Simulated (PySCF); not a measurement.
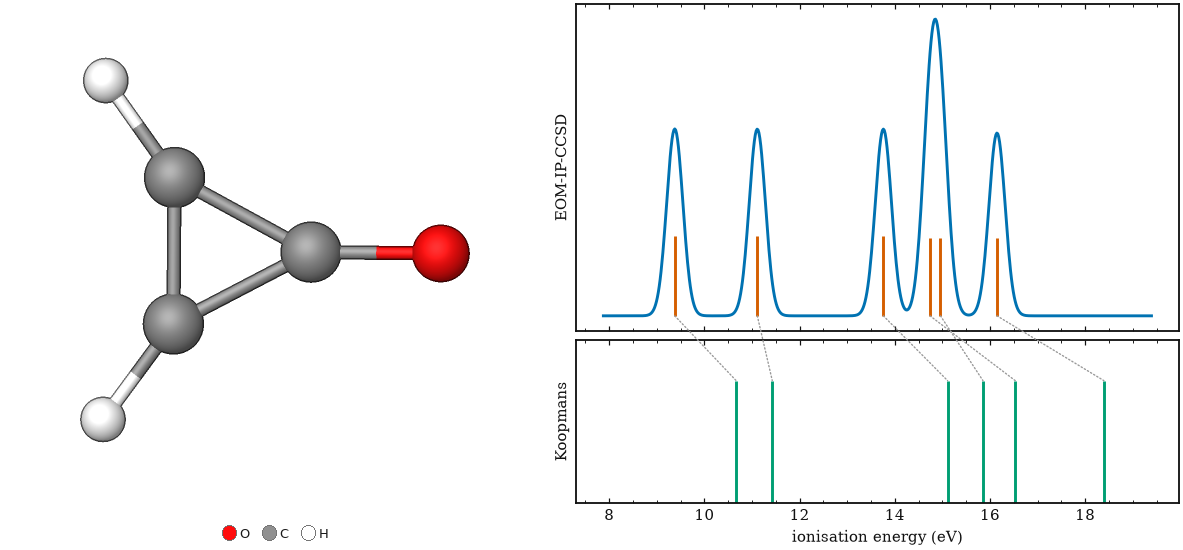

Valence photoelectron lines of C₃H₂O (cyclopropenone), SMILES O=c1cc1: vertical EOM-IP-CCSD/aug-cc-pVDZ (frozen core, PySCF 2.14.0, at a PBE0-D3(BJ)/def2-SVP geometry (no frequency check); 6 lines, one for each of the 6 highest orbitals, so a line of a deeper orbital can be missing among them) above, Hartree-Fock orbital energies with the sign turned below, non-relativistic; dotted lines join each line to its leading orbital. Stick heights are one-hole weights (summed over degenerate lines), not cross-sections; Gaussian width 0.40 eV.

What is the first vertical ionisation energy, and how far is Koopmans' value off?

9.38 eV from the HOMO; Koopmans gives 10.67 eV, 1.29 eV too high.

Do correlation and relaxation change the order of the lines?

Yes: in order of rising energy the holes are HOMO, HOMO−1, HOMO−2, HOMO−4, HOMO−3, HOMO−5.

Known limits of this run: small basis, so the lines can lie some tenths of an eV too low.

Run time: the PySCF run behind this (6 atoms in its input) took 7 min of wall time on one thread of Arm Neoverse V1, with a peak memory of 1.4 GiB. The host was shared with other jobs, which can slow a run.
